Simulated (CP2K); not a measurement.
# CBr4 (carbon tetrabromide): GFN1-xTB

Aim: the vertical electron affinity of CBr4 (carbon tetrabromide) at GFN1-xTB, from 2 runs. 

Program for the calculation: CP2K 2026.2.

2 further runs of the same task are left out: 2 set aside as unsound or not needed.

### 1 The molecule

CBr4 has 5 atoms, charge 0, and is taken as a singlet. SMILES: `BrC(Br)(Br)Br`. Geometry: relaxed at GFN2-xTB.

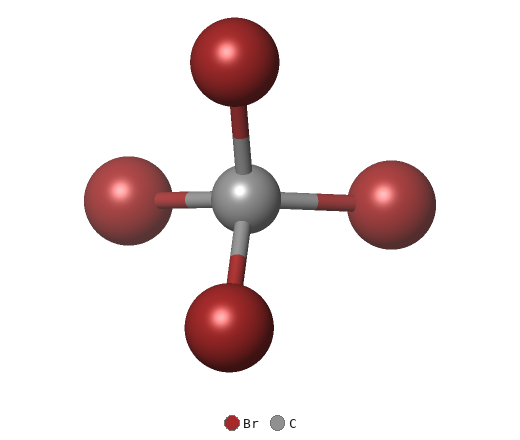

Viewed from a chosen angle; bromine red, carbon grey.

### 2 Energy and forces at GFN1-xTB

The input, gas.inp:

```
&GLOBAL
 PROJECT_NAME gas
 RUN_TYPE ENERGY_FORCE
 PRINT_LEVEL MEDIUM
&END GLOBAL

&FORCE_EVAL
 METHOD Quickstep
 &DFT
  CHARGE 0
  MULTIPLICITY 1
  &QS
   METHOD XTB
   EPS_DEFAULT 1.0E-10
   &XTB
    GFN_TYPE 1
    CHECK_ATOMIC_CHARGES F
   &END XTB
  &END QS
  &POISSON
   PERIODIC NONE
   POISSON_SOLVER ANALYTIC
  &END POISSON
  ! self-consistent field
  &SCF
   SCF_GUESS ATOMIC
   EPS_SCF 1.0E-06
   MAX_SCF 80
   &DIAGONALIZATION
    ALGORITHM STANDARD
   &END DIAGONALIZATION
   &MIXING
    METHOD BROYDEN_MIXING
    ALPHA 0.3
    NBUFFER 8
   &END MIXING
  &END SCF
  ! extra output
  &PRINT
   &MOMENTS
    PERIODIC F
    REFERENCE COM
    MAX_MOMENT 1
   &END MOMENTS
   &MO ON
    ENERGIES T
    OCCUPATION_NUMBERS T
    NDIGITS 6
    &EACH
     QS_SCF 0
    &END EACH
    ADD_LAST NUMERIC
   &END MO
   &HIRSHFELD OFF
   &END HIRSHFELD
  &END PRINT
 &END DFT
 ! atoms, cell and kinds
 &SUBSYS
  &CELL
   ABC [angstrom] 19 18.7 19.1
   PERIODIC NONE
  &END CELL
  &COORD
   Br     0.150480    -0.878210     1.724150
   C      0.000160    -0.001530    -0.000520
   Br    -1.316680     1.419240     0.111330
   Br    -0.552040    -1.292760    -1.339900
   Br     1.718080     0.753260    -0.495070
  &END COORD
  &TOPOLOGY
   &CENTER_COORDINATES
   &END CENTER_COORDINATES
  &END TOPOLOGY
 &END SUBSYS
 &PRINT
  &FORCES ON
  &END FORCES
 &END PRINT
&END FORCE_EVAL
```

Started as:

```console
$ OMP_NUM_THREADS=1 cp2k.psmp -i gas.inp -o gas.out
```

Standard output:

```text
CP2K| version string:                                       CP2K version 2026.2
[...]
 GLOBAL| Method name                                                        CP2K
[...]
 GLOBAL| Run type                                                   ENERGY_FORCE
[...]
                             - Atoms:                                          5
[...]
                             - Spherical basis functions:                     40
[...]
 Number of electrons:                                                         32
[...]
     1 NoMix/Diag. 0.30E+00    0.0     1.43564264       -17.4300827905 -1.74E+01
[...]
    13 Broy./Diag. 0.30E+00    0.0     0.00000042       -17.6047819004  2.84E-07
  *** SCF run converged in    13 steps ***
[...]
 TB_DIPOLE| Moment [Debye]          0.00035722      -0.00327257      -0.00107908
 TB_DIPOLE| Derivative [a.u.]       0.00000000       0.00000000       0.00000000
[...]
 ENERGY| Total FORCE_EVAL ( QS ) energy [hartree]            -17.604781855925253
 FORCES| Atomic forces [hartree/bohr]
 FORCES|   Atom     x               y               z               |f|
 FORCES|      1  2.78515961E-04 -1.52087266E-03  2.60659188E-03   3.03066758E-03
 FORCES|      2 -1.90994306E-05  1.91054186E-04  5.94949069E-05   2.01012771E-04
 FORCES|      3 -2.34998170E-03  2.28306895E-03  1.26257904E-04   3.27883499E-03
 FORCES|      4 -7.45875604E-04 -1.93545866E-03 -1.93171071E-03   2.83440239E-03
 FORCES|      5  2.83644078E-03  9.82208181E-04 -8.60633978E-04   3.12263031E-03
 FORCES| Sum     4.72712147E-17 -6.54858112E-17 -5.42101086E-19
 FORCES| Total atomic force                                       8.07666583E-17
[...]
```

Run time: 0.34 s. Hardware: 1 thread of Arm Neoverse V1, shared host.

### 3 The doublet anion, same level

The input, run.inp:

```
&GLOBAL
 PROJECT run
 RUN_TYPE ENERGY_FORCE
 PRINT_LEVEL MEDIUM
&END GLOBAL
&FORCE_EVAL
 METHOD QUICKSTEP
 &DFT
  CHARGE -1
  MULTIPLICITY 2
  UKS T
  # Quickstep
  &QS
   METHOD XTB
   EPS_DEFAULT 1.0E-10
   &XTB
    GFN_TYPE 1
    CHECK_ATOMIC_CHARGES F
   &END XTB
  &END QS
  # isolated system
  &POISSON
   PERIODIC NONE
   POISSON_SOLVER ANALYTIC
  &END POISSON
  &SCF
   SCF_GUESS ATOMIC
   EPS_SCF 1.0E-06
   MAX_SCF 150
   &DIAGONALIZATION
    ALGORITHM STANDARD
   &END DIAGONALIZATION
   &MIXING
    METHOD BROYDEN_MIXING
    ALPHA 0.4
    NBUFFER 8
   &END MIXING
  &END SCF
  # extra output
  &PRINT
   &MOMENTS
    PERIODIC F
    REFERENCE COM
    MAX_MOMENT 1
   &END MOMENTS
   &MO ON
    ENERGIES T
    OCCUPATION_NUMBERS T
    NDIGITS 6
    &EACH
     QS_SCF 0
    &END EACH
    ADD_LAST NUMERIC
   &END MO
   &HIRSHFELD OFF
   &END HIRSHFELD
  &END PRINT
 &END DFT
 # structure
 &SUBSYS
  &CELL
   ABC [angstrom] 19 18.7 19.1
   PERIODIC NONE
  &END CELL
  &COORD
   Br     0.150480    -0.878210     1.724150
   C      0.000160    -0.001530    -0.000520
   Br    -1.316680     1.419240     0.111330
   Br    -0.552040    -1.292760    -1.339900
   Br     1.718080     0.753260    -0.495070
  &END COORD
  &TOPOLOGY
   &CENTER_COORDINATES
   &END CENTER_COORDINATES
  &END TOPOLOGY
 &END SUBSYS
 # extra output
 &PRINT
  &FORCES ON
  &END FORCES
 &END PRINT
&END FORCE_EVAL
```

Started as:

```console
$ OMP_NUM_THREADS=1 cp2k.psmp -i run.inp > run.out 2>&1
```

Standard output:

```text
CP2K| version string:                                       CP2K version 2026.2
[...]
 GLOBAL| Method name                                                        CP2K
[...]
 GLOBAL| Run type                                                   ENERGY_FORCE
[...]
                             - Atoms:                                          5
[...]
                             - Spherical basis functions:                     40
[...]
 Number of electrons:                                                         17
[...]
     1 NoMix/Diag. 0.40E+00    0.0     0.59373005       -17.6504028245 -1.77E+01
[...]
    35 Broy./Diag. 0.40E+00    0.0     0.00000069       -17.7667135450 -1.71E-07
  *** SCF run converged in    35 steps ***
[...]
 TB_DIPOLE| Moment [Debye]         -0.00074614       0.00267368       0.00122147
 TB_DIPOLE| Derivative [a.u.]       0.00000000       0.00000000       0.00000000
[...]
 ENERGY| Total FORCE_EVAL ( QS ) energy [hartree]            -17.766718785285413
 FORCES| Atomic forces [hartree/bohr]
 FORCES|   Atom     x               y               z               |f|
 FORCES|      1  3.69489355E-03 -2.14505348E-02  4.18917517E-02   4.72090727E-02
 FORCES|      2 -2.69848154E-05  2.14419736E-04  7.23206056E-05   2.27890925E-04
 FORCES|      3 -3.21654194E-02  3.44903970E-02  2.67212611E-03   4.72370824E-02
 FORCES|      4 -1.33779979E-02 -3.14322414E-02 -3.25473862E-02   4.71835668E-02
 FORCES|      5  4.18755086E-02  1.81779595E-02 -1.20888122E-02   4.72243138E-02
 FORCES| Sum     0.00000000E+00  1.04083409E-17 -2.08166817E-17
 FORCES| Total atomic force                                       2.32737577E-17
[...]
```

Run time: 0.38 s. Hardware: 1 thread of Arm Neoverse V1, shared host.

### 4 Outcome

At GFN1-xTB:

```
                                               quantity         value
                             singlet CBr4: total energy  -17.60478 Eh
singlet CBr4: dipole moment (from atomic charges alone)        0.00 D
                              singlet CBr4: HOMO energy     -12.09 eV
                        singlet CBr4: dispersion energy  -8.73 kJ/mol
                 singlet CBr4: largest force on an atom    0.169 eV/Å
                            doublet anion: total energy  -17.76672 Eh
      doublet anion: HOMO energy (highest over α and β)      -0.57 eV
                       doublet anion: dispersion energy  -8.73 kJ/mol
                doublet anion: largest force on an atom    2.429 eV/Å
      vertical electron affinity (to the doublet anion)      4.407 eV
```

At fixed nuclei the extra electron is bound by 4.41 eV (102 kcal/mol). A minimal valence basis can't be trusted even for the sign of an electron affinity. No empirical shift is applied, and without it xTB methods put this difference several eV too high.
